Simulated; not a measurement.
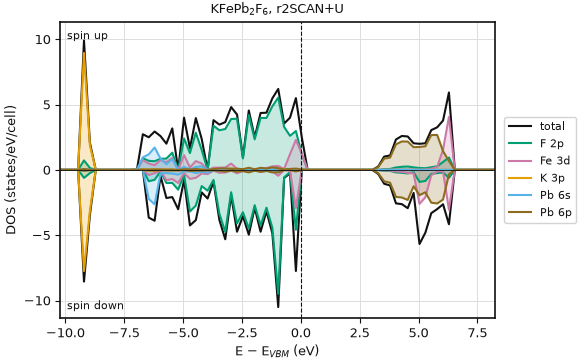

Density of states. Energies are counted from the top of the valence band. The partial curves are projected on Löwdin-orthogonalised atomic shells. Spin-down states are drawn negative.

The material is KFePb2F6, space group P1 (No. 1), 10 atoms in the cell, a cell with substituted atoms, cell charge +2 e; a = 6.12 Å, b = 6.26 Å, c = 6.17 Å, α = 59.16°, β = 58.81°, γ = 58.40°.

DFT with r2SCAN, PAW plane waves, Ueff = 5.45 eV on Fe d, spin-polarised, 4×4×4 k mesh, 500 eV cutoff, Fermi-Dirac smearing of 0.1 eV.

> Is there a gap at the Fermi level, and how wide?

There is a gap; over the k points computed it is 3.23 eV.

> Where is the centre of the Fe 3d band?

Over the range shown, the centre of the Fe 3d weight lies 0.4 eV above the valence-band top, and about 60 % of the shell is filled.

Gaps of Fe, Co and Ni magnets come out somewhat low on these PAW datasets. The structure was built from a prototype or by substitution, so it need not be a known phase. The cell carries a charge of +2 e on a uniform background. Spin-orbit coupling is left out, which matters for Pb.

Timing: the run behind this (10 atoms in its input) took 2 min (wall time) on 2 threads (processor not recorded). The program was a development build.
